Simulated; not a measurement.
**Molecular dynamics of C$_{2}$H$_{9}$BO (part 1 of 4)**

The run: molecular dynamics of C$_{2}$H$_{9}$BO. Method and program: RKS PBE/6-31G*.

It belongs to a series of runs on one base structure; here: dynamics from the highest image of the converged band. Figures and captions count atoms from 1; the log counts them from 0 in places.

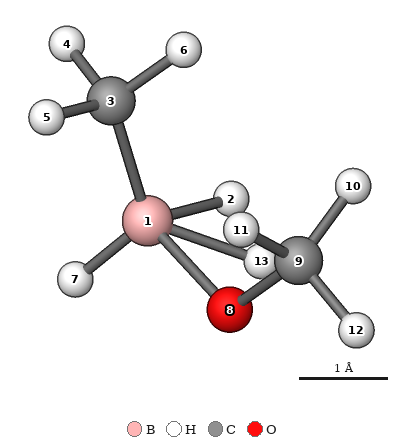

Fig. 1: The structure as given in the input (ball-and-stick view, seen at a tilt; atoms are numbered from 1 in the order of the input). Bond lengths as drawn: B–C 1.59 Å, B–H 1.21 to 1.41 Å, B–O 1.60 Å, C–H 1.10 to 1.11 Å and C–O 1.44 Å.

The input:
```yaml
crystal:
  periodic: [false, false, false]
  atoms:
    - { symbol: B, position_ang: [-0.080736, 0.299659, 0.047093] }
    - { symbol: H, position_ang: [-0.307637, -0.612173, 1.041658] }
    - { symbol: C, position_ang: [1.389022, 0.091391, -0.515722] }
    - { symbol: H, position_ang: [1.463861, -0.889062, -1.018921] }
    - { symbol: H, position_ang: [1.608551, 0.852895, -1.287962] }
    - { symbol: H, position_ang: [2.196697, 0.137281, 0.235215] }
    - { symbol: H, position_ang: [-1.034372, 0.191397, -0.684733] }
    - { symbol: O, position_ang: [-0.367893, 1.554002, 1.004264] }
    - { symbol: C, position_ang: [0.765871, 2.126886, 1.673388] }
    - { symbol: H, position_ang: [1.336414, 1.372918, 2.251069] }
    - { symbol: H, position_ang: [1.44545, 2.594882, 0.940953] }
    - { symbol: H, position_ang: [0.385998, 2.895316, 2.365909] }
    - { symbol: H, position_ang: [-0.487127, 0.340107, 1.397385] }
basis:
  gaussian: { orbitals: "6-31G*" }
hamiltonian:
  xc: pbe
md:
  timestep: 0.5
  n_steps: 200
  ensemble: nve
  temperature: 300.0
  initial_velocities: maxwell_boltzmann
  seed: 4922
```

Hardware: 1 thread of Intel Xeon (Sapphire Rapids), 32 GiB of memory available, shared host.

Command:
```bash
dft run input.yaml --threads 1 --pin off --max-ram 2048MiB --backend cpu --events-out ev --progress --plain --runs-dir out
```

What the program printed:
```
Engine: dft, x86_64-unknown-linux-gnu
Functional definition: PBE
  parameter kappa = 0.804
  parameter beta = 0.06672455060314922
  exchange = pbe_x(kappa = kappa, mu = beta*pi^2/3)
  correlation = pbe_c(beta = beta)
1022 factors; their error is unknown
mean field evaluation 1: about -4927.3338 eV, gradient 6.1e1 eV
mean field evaluation 2: about -4915.2407 eV, gradient 9.3e1 eV
mean field evaluation 4: about -4935.7924 eV, gradient 5.9e0 eV
mean field evaluation 8: about -4935.8626 eV, gradient 8.9e-2 eV
mean field evaluation 16: about -4935.7958 eV, gradient 6.6e-5 eV
mean field -4935.79582637 eV, -181.3871510167 hartree, gradient 1.3e-5 eV, S^2 0.000000; 0 other end points of the search recorded, 0 dependent functions left out
the calculation of the forces begins
reference -4935.79585016 eV, -181.3871518908 hartree; 17, 17 occupied and 61, 61 virtual orbitals, 1022 factors
md step     0: t =     0.00 fs  T =   300.0 K  F+E_penalty+E_count = -4935.79582637 eV  E_kin = 0.426558 eV  conserved = -4935.36926838 eV  (27 SCF iters)
these checks for a lower state are left out or cut short: starts, cluster_reference, orbital_swaps, neighbouring_geometries, increment
1022 factors; their error is unknown
mean field -4935.78763330 eV, -181.3868499268 hartree, gradient 1.6e-5 eV, S^2 0.000000; 0 other end points of the search recorded, 0 dependent functions left out
the calculation of the forces begins
reference -4935.78765706 eV, -181.3868507999 hartree; 17, 17 occupied and 61, 61 virtual orbitals, 1022 factors
md step     1: t =     0.50 fs  T =   294.3 K  F+E_penalty+E_count = -4935.78763330 eV  E_kin = 0.418447 eV  conserved = -4935.36918645 eV  (29 SCF iters)
[... from here on the SCF iterations and repeated set-up lines of each step are left out, up to the last step ...]
md step     2: t =     1.00 fs  T =   277.9 K  F+E_penalty+E_count = -4935.76412067 eV  E_kin = 0.395179 eV  conserved = -4935.36894130 eV  (29 SCF iters)
md step     3: t =     1.50 fs  T =   253.6 K  F+E_penalty+E_count = -4935.72917925 eV  E_kin = 0.360596 eV  conserved = -4935.36858360 eV  (29 SCF iters)
md step     4: t =     2.00 fs  T =   225.2 K  F+E_penalty+E_count = -4935.68845096 eV  E_kin = 0.320254 eV  conserved = -4935.36819742 eV  (29 SCF iters)
md step     5: t =     2.50 fs  T =   197.0 K  F+E_penalty+E_count = -4935.64800861 eV  E_kin = 0.280131 eV  conserved = -4935.36787786 eV  (29 SCF iters)
md step     6: t =     3.00 fs  T =   172.4 K  F+E_penalty+E_count = -4935.61287944 eV  E_kin = 0.245181 eV  conserved = -4935.36769891 eV  (29 SCF iters)
md step     7: t =     3.50 fs  T =   153.5 K  F+E_penalty+E_count = -4935.58590740 eV  E_kin = 0.218223 eV  conserved = -4935.36768413 eV  (29 SCF iters)
md step     8: t =     4.00 fs  T =   140.4 K  F+E_penalty+E_count = -4935.56738281 eV  E_kin = 0.199583 eV  conserved = -4935.36779954 eV  (30 SCF iters)
md step     9: t =     4.50 fs  T =   131.9 K  F+E_penalty+E_count = -4935.55555219 eV  E_kin = 0.187580 eV  conserved = -4935.36797192 eV  (30 SCF iters)
md step    10: t =     5.00 fs  T =   126.3 K  F+E_penalty+E_count = -4935.54773435 eV  E_kin = 0.179612 eV  conserved = -4935.36812199 eV  (30 SCF iters)
md step    11: t =     5.50 fs  T =   121.9 K  F+E_penalty+E_count = -4935.54154186 eV  E_kin = 0.173347 eV  conserved = -4935.36819503 eV  (30 SCF iters)
md step    12: t =     6.00 fs  T =   117.9 K  F+E_penalty+E_count = -4935.53574723 eV  E_kin = 0.167573 eV  conserved = -4935.36817440 eV  (29 SCF iters)
md step    13: t =     6.50 fs  T =   114.3 K  F+E_penalty+E_count = -4935.53057065 eV  E_kin = 0.162491 eV  conserved = -4935.36807980 eV  (29 SCF iters)
md step    14: t =     7.00 fs  T =   112.1 K  F+E_penalty+E_count = -4935.52740994 eV  E_kin = 0.159457 eV  conserved = -4935.36795342 eV  (29 SCF iters)
md step    15: t =     7.50 fs  T =   112.8 K  F+E_penalty+E_count = -4935.52820237 eV  E_kin = 0.160358 eV  conserved = -4935.36784449 eV  (29 SCF iters)
md step    16: t =     8.00 fs  T =   117.4 K  F+E_penalty+E_count = -4935.53466593 eV  E_kin = 0.166872 eV  conserved = -4935.36779435 eV  (29 SCF iters)
md step    17: t =     8.50 fs  T =   126.5 K  F+E_penalty+E_count = -4935.54766429 eV  E_kin = 0.179841 eV  conserved = -4935.36782298 eV  (29 SCF iters)
md step    18: t =     9.00 fs  T =   139.9 K  F+E_penalty+E_count = -4935.56689160 eV  E_kin = 0.198967 eV  conserved = -4935.36792502 eV  (27 SCF iters)
md step    19: t =     9.50 fs  T =   156.8 K  F+E_penalty+E_count = -4935.59095572 eV  E_kin = 0.222883 eV  conserved = -4935.36807258 eV  (29 SCF iters)
md step    20: t =    10.00 fs  T =   175.5 K  F+E_penalty+E_count = -4935.61780845 eV  E_kin = 0.249582 eV  conserved = -4935.36822634 eV  (29 SCF iters)
md step    21: t =    10.50 fs  T =   194.8 K  F+E_penalty+E_count = -4935.64535364 eV  E_kin = 0.277005 eV  conserved = -4935.36834875 eV  (29 SCF iters)
md step    22: t =    11.00 fs  T =   213.5 K  F+E_penalty+E_count = -4935.67202802 eV  E_kin = 0.303614 eV  conserved = -4935.36841409 eV  (29 SCF iters)
md step    23: t =    11.50 fs  T =   231.2 K  F+E_penalty+E_count = -4935.69719133 eV  E_kin = 0.328778 eV  conserved = -4935.36841320 eV  (29 SCF iters)
md step    24: t =    12.00 fs  T =   248.2 K  F+E_penalty+E_count = -4935.72123765 eV  E_kin = 0.352881 eV  conserved = -4935.36835630 eV  (29 SCF iters)
md step    25: t =    12.50 fs  T =   265.2 K  F+E_penalty+E_count = -4935.74538916 eV  E_kin = 0.377115 eV  conserved = -4935.36827429 eV  (29 SCF iters)
md step    26: t =    13.00 fs  T =   283.4 K  F+E_penalty+E_count = -4935.77117257 eV  E_kin = 0.402959 eV  conserved = -4935.36821329 eV  (29 SCF iters)
md step    27: t =    13.50 fs  T =   303.4 K  F+E_penalty+E_count = -4935.79967767 eV  E_kin = 0.431458 eV  conserved = -4935.36821974 eV  (29 SCF iters)
md step    28: t =    14.00 fs  T =   325.3 K  F+E_penalty+E_count = -4935.83086312 eV  E_kin = 0.462550 eV  conserved = -4935.36831292 eV  (29 SCF iters)
md step    29: t =    14.50 fs  T =   348.0 K  F+E_penalty+E_count = -4935.86331294 eV  E_kin = 0.494848 eV  conserved = -4935.36846481 eV  (29 SCF iters)
md step    30: t =    15.00 fs  T =   370.0 K  F+E_penalty+E_count = -4935.89470940 eV  E_kin = 0.526099 eV  conserved = -4935.36861033 eV  (29 SCF iters)
md step    31: t =    15.50 fs  T =   389.7 K  F+E_penalty+E_count = -4935.92284861 eV  E_kin = 0.554163 eV  conserved = -4935.36868540 eV  (29 SCF iters)
md step    32: t =    16.00 fs  T =   406.5 K  F+E_penalty+E_count = -4935.94663466 eV  E_kin = 0.577972 eV  conserved = -4935.36866247 eV  (29 SCF iters)
md step    33: t =    16.50 fs  T =   420.6 K  F+E_penalty+E_count = -4935.96652961 eV  E_kin = 0.597973 eV  conserved = -4935.36855642 eV  (29 SCF iters)
md step    34: t =    17.00 fs  T =   433.2 K  F+E_penalty+E_count = -4935.98435002 eV  E_kin = 0.615944 eV  conserved = -4935.36840618 eV  (29 SCF iters)
md step    35: t =    17.50 fs  T =   446.2 K  F+E_penalty+E_count = -4936.00265977 eV  E_kin = 0.634404 eV  conserved = -4935.36825603 eV  (29 SCF iters)
md step    36: t =    18.00 fs  T =   461.3 K  F+E_penalty+E_count = -4936.02404281 eV  E_kin = 0.655894 eV  conserved = -4935.36814849 eV  (29 SCF iters)
md step    37: t =    18.50 fs  T =   479.8 K  F+E_penalty+E_count = -4936.05038467 eV  E_kin = 0.682261 eV  conserved = -4935.36812398 eV  (28 SCF iters)
md step    38: t =    19.00 fs  T =   502.1 K  F+E_penalty+E_count = -4936.08220068 eV  E_kin = 0.713986 eV  conserved = -4935.36821443 eV  (29 SCF iters)
md step    39: t =    19.50 fs  T =   527.3 K  F+E_penalty+E_count = -4936.11812811 eV  E_kin = 0.749701 eV  conserved = -4935.36842723 eV  (29 SCF iters)
md step    40: t =    20.00 fs  T =   552.9 K  F+E_penalty+E_count = -4936.15483666 eV  E_kin = 0.786114 eV  conserved = -4935.36872247 eV  (29 SCF iters)
md step    41: t =    20.50 fs  T =   575.8 K  F+E_penalty+E_count = -4936.18766309 eV  E_kin = 0.818657 eV  conserved = -4935.36900641 eV  (29 SCF iters)
md step    42: t =    21.00 fs  T =   592.8 K  F+E_penalty+E_count = -4936.21207651 eV  E_kin = 0.842928 eV  conserved = -4935.36914895 eV  (29 SCF iters)
md step    43: t =    21.50 fs  T =   602.5 K  F+E_penalty+E_count = -4936.22565567 eV  E_kin = 0.856612 eV  conserved = -4935.36904403 eV  (29 SCF iters)
md step    44: t =    22.00 fs  T =   605.5 K  F+E_penalty+E_count = -4936.22965628 eV  E_kin = 0.860961 eV  conserved = -4935.36869547 eV  (29 SCF iters)
md step    45: t =    22.50 fs  T =   605.3 K  F+E_penalty+E_count = -4936.22892990 eV  E_kin = 0.860666 eV  conserved = -4935.36826414 eV  (29 SCF iters)
md step    46: t =    23.00 fs  T =   606.0 K  F+E_penalty+E_count = -4936.22959263 eV  E_kin = 0.861600 eV  conserved = -4935.36799277 eV  (29 SCF iters)
md step    47: t =    23.50 fs  T =   610.1 K  F+E_penalty+E_count = -4936.23556203 eV  E_kin = 0.867529 eV  conserved = -4935.36803261 eV  (29 SCF iters)
md step    48: t =    24.00 fs  T =   617.5 K  F+E_penalty+E_count = -4936.24639751 eV  E_kin = 0.878067 eV  conserved = -4935.36833053 eV  (29 SCF iters)
md step    49: t =    24.50 fs  T =   625.5 K  F+E_penalty+E_count = -4936.25801160 eV  E_kin = 0.889317 eV  conserved = -4935.36869424 eV  (29 SCF iters)
md step    50: t =    25.00 fs  T =   630.5 K  F+E_penalty+E_count = -4936.26538362 eV  E_kin = 0.896434 eV  conserved = -4935.36894982 eV  (29 SCF iters)
md step    51: t =    25.50 fs  T =   630.2 K  F+E_penalty+E_count = -4936.26508559 eV  E_kin = 0.896053 eV  conserved = -4935.36903227 eV  (29 SCF iters)
md step    52: t =    26.00 fs  T =   624.1 K  F+E_penalty+E_count = -4936.25628348 eV  E_kin = 0.887317 eV  conserved = -4935.36896673 eV  (29 SCF iters)
md step    53: t =    26.50 fs  T =   613.0 K  F+E_penalty+E_count = -4936.24039321 eV  E_kin = 0.871583 eV  conserved = -4935.36881015 eV  (29 SCF iters)
md step    54: t =    27.00 fs  T =   598.9 K  F+E_penalty+E_count = -4936.22021569 eV  E_kin = 0.851605 eV  conserved = -4935.36861100 eV  (29 SCF iters)
md step    55: t =    27.50 fs  T =   584.3 K  F+E_penalty+E_count = -4936.19914236 eV  E_kin = 0.830738 eV  conserved = -4935.36840481 eV  (29 SCF iters)
md step    56: t =    28.00 fs  T =   571.3 K  F+E_penalty+E_count = -4936.18053669 eV  E_kin = 0.812310 eV  conserved = -4935.36822678 eV  (29 SCF iters)
md step    57: t =    28.50 fs  T =   562.0 K  F+E_penalty+E_count = -4936.16713893 eV  E_kin = 0.799019 eV  conserved = -4935.36811992 eV  (27 SCF iters)
md step    58: t =    29.00 fs  T =   557.2 K  F+E_penalty+E_count = -4936.16039004 eV  E_kin = 0.792264 eV  conserved = -4935.36812616 eV  (29 SCF iters)
md step    59: t =    29.50 fs  T =   556.7 K  F+E_penalty+E_count = -4936.15982294 eV  E_kin = 0.791564 eV  conserved = -4935.36825877 eV  (29 SCF iters)
md step    60: t =    30.00 fs  T =   558.7 K  F+E_penalty+E_count = -4936.16293290 eV  E_kin = 0.794462 eV  conserved = -4935.36847081 eV  (29 SCF iters)
md step    61: t =    30.50 fs  T =   560.8 K  F+E_penalty+E_count = -4936.16596074 eV  E_kin = 0.797308 eV  conserved = -4935.36865261 eV  (29 SCF iters)
md step    62: t =    31.00 fs  T =   560.5 K  F+E_penalty+E_count = -4936.16557690 eV  E_kin = 0.796890 eV  conserved = -4935.36868682 eV  (29 SCF iters)
md step    63: t =    31.50 fs  T =   557.1 K  F+E_penalty+E_count = -4936.16062245 eV  E_kin = 0.792075 eV  conserved = -4935.36854775 eV  (29 SCF iters)
md step    64: t =    32.00 fs  T =   551.5 K  F+E_penalty+E_count = -4936.15248666 eV  E_kin = 0.784128 eV  conserved = -4935.36835908 eV  (29 SCF iters)
md step    65: t =    32.50 fs  T =   545.1 K  F+E_penalty+E_count = -4936.14335512 eV  E_kin = 0.775039 eV  conserved = -4935.36831608 eV  (29 SCF iters)
md step    66: t =    33.00 fs  T =   538.0 K  F+E_penalty+E_count = -4936.13349485 eV  E_kin = 0.764993 eV  conserved = -4935.36850171 eV  (29 SCF iters)
md step    67: t =    33.50 fs  T =   528.4 K  F+E_penalty+E_count = -4936.12011817 eV  E_kin = 0.751324 eV  conserved = -4935.36879400 eV  (29 SCF iters)
md step    68: t =    34.00 fs  T =   513.5 K  F+E_penalty+E_count = -4936.09910215 eV  E_kin = 0.730127 eV  conserved = -4935.36897564 eV  (29 SCF iters)
md step    69: t =    34.50 fs  T =   491.7 K  F+E_penalty+E_count = -4936.06807710 eV  E_kin = 0.699164 eV  conserved = -4935.36891357 eV  (29 SCF iters)
md step    70: t =    35.00 fs  T =   464.0 K  F+E_penalty+E_count = -4936.02835622 eV  E_kin = 0.659726 eV  conserved = -4935.36863055 eV  (29 SCF iters)
md step    71: t =    35.50 fs  T =   433.5 K  F+E_penalty+E_count = -4935.98462014 eV  E_kin = 0.616372 eV  conserved = -4935.36824821 eV  (29 SCF iters)
md step    72: t =    36.00 fs  T =   404.5 K  F+E_penalty+E_count = -4935.94308887 eV  E_kin = 0.575190 eV  conserved = -4935.36789852 eV  (29 SCF iters)
md step    73: t =    36.50 fs  T =   381.0 K  F+E_penalty+E_count = -4935.90946754 eV  E_kin = 0.541796 eV  conserved = -4935.36767168 eV  (29 SCF iters)
md step    74: t =    37.00 fs  T =   365.6 K  F+E_penalty+E_count = -4935.88748149 eV  E_kin = 0.519873 eV  conserved = -4935.36760895 eV  (29 SCF iters)
md step    75: t =    37.50 fs  T =   359.0 K  F+E_penalty+E_count = -4935.87817826 eV  E_kin = 0.510465 eV  conserved = -4935.36771334 eV  (29 SCF iters)
md step    76: t =    38.00 fs  T =   360.0 K  F+E_penalty+E_count = -4935.87986524 eV  E_kin = 0.511907 eV  conserved = -4935.36795812 eV  (27 SCF iters)
md step    77: t =    38.50 fs  T =   365.9 K  F+E_penalty+E_count = -4935.88856303 eV  E_kin = 0.520278 eV  conserved = -4935.36828490 eV  (29 SCF iters)
md step    78: t =    39.00 fs  T =   373.0 K  F+E_penalty+E_count = -4935.89900187 eV  E_kin = 0.530408 eV  conserved = -4935.36859433 eV  (29 SCF iters)
md step    79: t =    39.50 fs  T =   378.0 K  F+E_penalty+E_count = -4935.90624912 eV  E_kin = 0.537496 eV  conserved = -4935.36875319 eV  (29 SCF iters)
md step    80: t =    40.00 fs  T =   379.2 K  F+E_penalty+E_count = -4935.90777970 eV  E_kin = 0.539132 eV  conserved = -4935.36864801 eV  (29 SCF iters)
md step    81: t =    40.50 fs  T =   377.6 K  F+E_penalty+E_count = -4935.90513321 eV  E_kin = 0.536849 eV  conserved = -4935.36828423 eV  (28 SCF iters)
md step    82: t =    41.00 fs  T =   376.9 K  F+E_penalty+E_count = -4935.90371841 eV  E_kin = 0.535866 eV  conserved = -4935.36785282 eV  (29 SCF iters)
md step    83: t =    41.50 fs  T =   381.4 K  F+E_penalty+E_count = -4935.90990885 eV  E_kin = 0.542261 eV  conserved = -4935.36764772 eV  (29 SCF iters)
md step    84: t =    42.00 fs  T =   393.1 K  F+E_penalty+E_count = -4935.92675977 eV  E_kin = 0.558923 eV  conserved = -4935.36783656 eV  (29 SCF iters)
md step    85: t =    42.50 fs  T =   410.2 K  F+E_penalty+E_count = -4935.95160355 eV  E_kin = 0.583293 eV  conserved = -4935.36831103 eV  (29 SCF iters)
md step    86: t =    43.00 fs  T =   428.2 K  F+E_penalty+E_count = -4935.97759729 eV  E_kin = 0.608806 eV  conserved = -4935.36879094 eV  (29 SCF iters)
md step    87: t =    43.50 fs  T =   442.2 K  F+E_penalty+E_count = -4935.99778105 eV  E_kin = 0.628728 eV  conserved = -4935.36905334 eV  (29 SCF iters)
md step    88: t =    44.00 fs  T =   449.7 K  F+E_penalty+E_count = -4936.00841405 eV  E_kin = 0.639366 eV  conserved = -4935.36904829 eV  (29 SCF iters)
md step    89: t =    44.50 fs  T =   450.8 K  F+E_penalty+E_count = -4936.00981671 eV  E_kin = 0.640959 eV  conserved = -4935.36885818 eV  (29 SCF iters)
md step    90: t =    45.00 fs  T =   447.7 K  F+E_penalty+E_count = -4936.00517817 eV  E_kin = 0.636571 eV  conserved = -4935.36860740 eV  (29 SCF iters)
md step    91: t =    45.50 fs  T =   443.2 K  F+E_penalty+E_count = -4935.99863646 eV  E_kin = 0.630235 eV  conserved = -4935.36840169 eV  (29 SCF iters)
md step    92: t =    46.00 fs  T =   439.8 K  F+E_penalty+E_count = -4935.99358584 eV  E_kin = 0.625279 eV  conserved = -4935.36830680 eV  (29 SCF iters)
md step    93: t =    46.50 fs  T =   438.3 K  F+E_penalty+E_count = -4935.99159240 eV  E_kin = 0.623245 eV  conserved = -4935.36834777 eV  (29 SCF iters)
md step    94: t =    47.00 fs  T =   438.5 K  F+E_penalty+E_count = -4935.99197793 eV  E_kin = 0.623467 eV  conserved = -4935.36851070 eV  (29 SCF iters)
md step    95: t =    47.50 fs  T =   438.4 K  F+E_penalty+E_count = -4935.99205542 eV  E_kin = 0.623313 eV  conserved = -4935.36874253 eV  (28 SCF iters)
md step    96: t =    48.00 fs  T =   435.4 K  F+E_penalty+E_count = -4935.98801376 eV  E_kin = 0.619064 eV  conserved = -4935.36895015 eV  (29 SCF iters)
md step    97: t =    48.50 fs  T =   427.2 K  F+E_penalty+E_count = -4935.97642893 eV  E_kin = 0.607417 eV  conserved = -4935.36901229 eV  (28 SCF iters)
md step    98: t =    49.00 fs  T =   413.1 K  F+E_penalty+E_count = -4935.95616656 eV  E_kin = 0.587343 eV  conserved = -4935.36882312 eV  (29 SCF iters)
md step    99: t =    49.50 fs  T =   395.0 K  F+E_penalty+E_count = -4935.92996269 eV  E_kin = 0.561589 eV  conserved = -4935.36837336 eV  (29 SCF iters)
md step   100: t =    50.00 fs  T =   377.4 K  F+E_penalty+E_count = -4935.90447834 eV  E_kin = 0.536659 eV  conserved = -4935.36781977 eV  (29 SCF iters)
md step   101: t =    50.50 fs  T =   366.0 K  F+E_penalty+E_count = -4935.88790578 eV  E_kin = 0.520465 eV  conserved = -4935.36744088 eV  (29 SCF iters)
md step   102: t =    51.00 fs  T =   364.6 K  F+E_penalty+E_count = -4935.88587502 eV  E_kin = 0.518423 eV  conserved = -4935.36745216 eV  (29 SCF iters)
md step   103: t =    51.50 fs  T =   373.1 K  F+E_penalty+E_count = -4935.89833671 eV  E_kin = 0.530503 eV  conserved = -4935.36783345 eV  (29 SCF iters)
md step   104: t =    52.00 fs  T =   387.9 K  F+E_penalty+E_count = -4935.91982822 eV  E_kin = 0.551470 eV  conserved = -4935.36835844 eV  (29 SCF iters)
md step   105: t =    52.50 fs  T =   403.7 K  F+E_penalty+E_count = -4935.94272694 eV  E_kin = 0.573943 eV  conserved = -4935.36878407 eV  (29 SCF iters)
md step   106: t =    53.00 fs  T =   416.3 K  F+E_penalty+E_count = -4935.96084268 eV  E_kin = 0.591849 eV  conserved = -4935.36899337 eV  (29 SCF iters)
```

Timing: the PBE/6-31G* dynamics run behind this (13 atoms in its input) needed 6.1 min on one thread of Intel Xeon Platinum 8488C (Sapphire Rapids). The machine was shared with other jobs. The program was a development build.
